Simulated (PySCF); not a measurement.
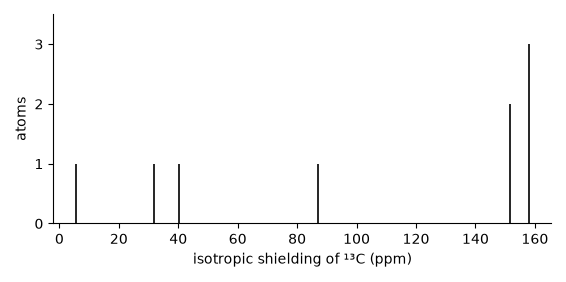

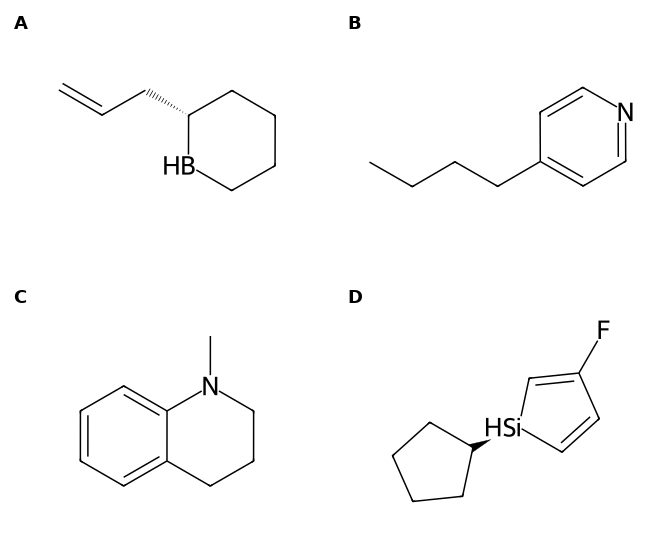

The sticks are computed shieldings of one of the molecules, for one fixed geometry (PBE0-D3(BJ)/def2-SVP) with near-equal lines merged to their mean. Low shielding means a high chemical shift. Method: GIAO PBE0/pcSseg-1 NMR shielding, non-relativistic, IEF-PCM methanol (PySCF 2.14.0).

Match the spectrum to a structure.

D, `FC1=C[Si@H](C2CCCC2)C=C1`. Its 9 C atoms give lines at 5.5, 31.8, 40.3, 87.0, 151.5 (2 atoms), 157.9 (3 atoms) ppm.

Run times: 4 timed runs behind this (PBE0/pcSseg-1 NMR shielding; inputs of 23 to 24 atoms) needed 79 s to 2.9 min of wall time each, on one thread (processor not recorded).
